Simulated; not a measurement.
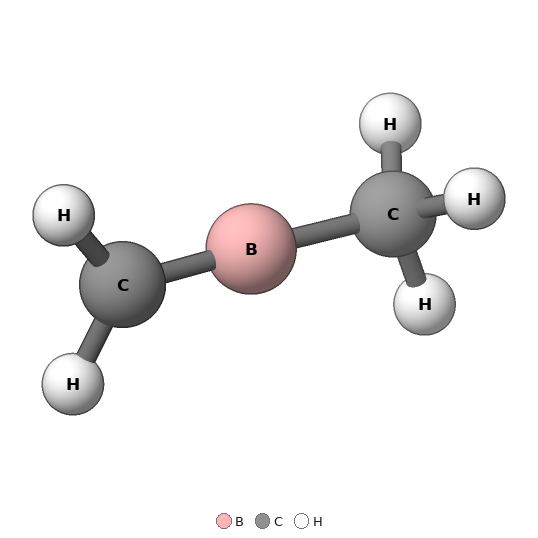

The geometry was computed by an optimisation with PBE0-D4/def2-TZVP. Level of theory: RKS BHLYP-D4/def2-TZVPP.

> Give the dispersion correction at this level.

−10.8 kJ/mol.

Time and hardware: the BHLYP-D4/def2-TZVPP run behind this (8 atoms in its input) took 1 s of wall time on 4 threads of Arm Neoverse V1. The host was shared with other jobs. The program was a development build.
